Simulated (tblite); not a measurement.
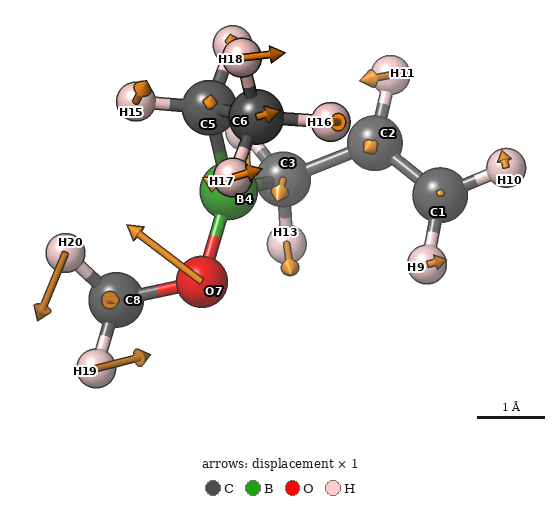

A relaxation of C₆H₁₃BO. The starting structure is drawn; orange arrows show the displacements, at their true length. The two geometries are superimposed by the best rigid fit.

Style: ball-and-stick. Shown from a free direction.

All numbers below come from GFN2-xTB geometry optimisation, gas phase in tblite 0.8.0. 

Question: Describe the change and its energy.

Answer: The energy falls by 104.4 kJ/mol in 163 geometry steps. The atom that moves furthest after the best rigid fit is the O atom (1.44 Å). Largest moves by element: O 1.44 Å, H 1.25 Å, C 0.54 Å, B 0.47 Å. Some distances before and after: B–O 1.479 → 1.336 Å, C–C 1.350 → 1.321 Å, C–H 1.119 → 1.092 Å, C–C 1.517 → 1.534 Å. Bond angles that change, for instance: B–O–C 108.7° → 125.6°, C–C–B 110.9° → 116.0°, C–C–H 119.9° → 115.5°. Groups turn about C–O by about 120°, B–O by about 90°, B–C by about 55°.

The GFN2-xTB geometry optimisation behind this (21 atoms in its input) took 1.9 s of wall time on one thread of Arm Neoverse N1, with a peak memory of 0.18 GiB. The host was shared with other jobs, which can slow a run.
